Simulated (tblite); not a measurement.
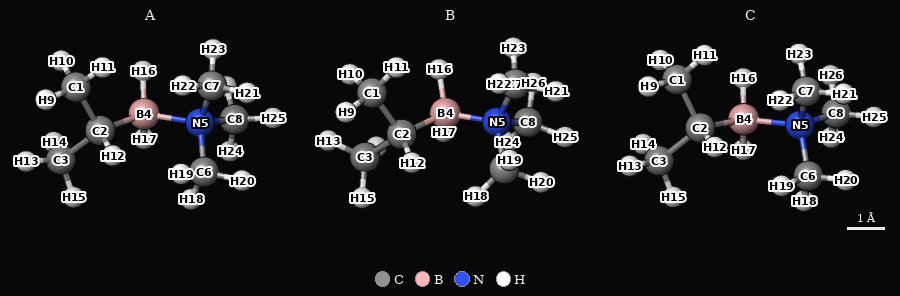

3 geometries from one relaxation of C₆H₁₈BN, in shuffled order. The picture is a ball-and-stick view, seen from a free direction.

Computed with GFN2-xTB geometry optimisation, gas phase in tblite. 

**Order the frames from highest to lowest energy.**

B, A, C. They are steps 0, 43, 161, at +1.556 eV, +0.119 eV relative to the last. The energy falls by 1.556 eV in 161 geometry steps. The largest move after the best rigid fit is that of H18, 1.25 Å. Largest moves by element: H 1.25 Å, C 0.47 Å, B 0.30 Å, N 0.17 Å. Among the contacts that change: B4–N5 1.501 → 1.670 Å, C2–B4 1.568 → 1.644 Å, C6–H19 1.128 → 1.087 Å, N5–C7 1.429 → 1.459 Å. Bond angles that change, for instance: H16–B4–H17 105.7° → 112.0°, N5–C6–H18 115.3° → 109.3°, C2–C1–H9 105.7° → 111.2°. Groups turn about C2–C3 by about 50°, N5–C6 by about 40°, B4–N5 by about 30°.

Run time: the GFN2-xTB geometry optimisation behind this (26 atoms in its input) took 1.1 s of wall time on one thread of Arm Neoverse V2, with a peak memory of 0.18 GiB. The host was shared with other jobs.
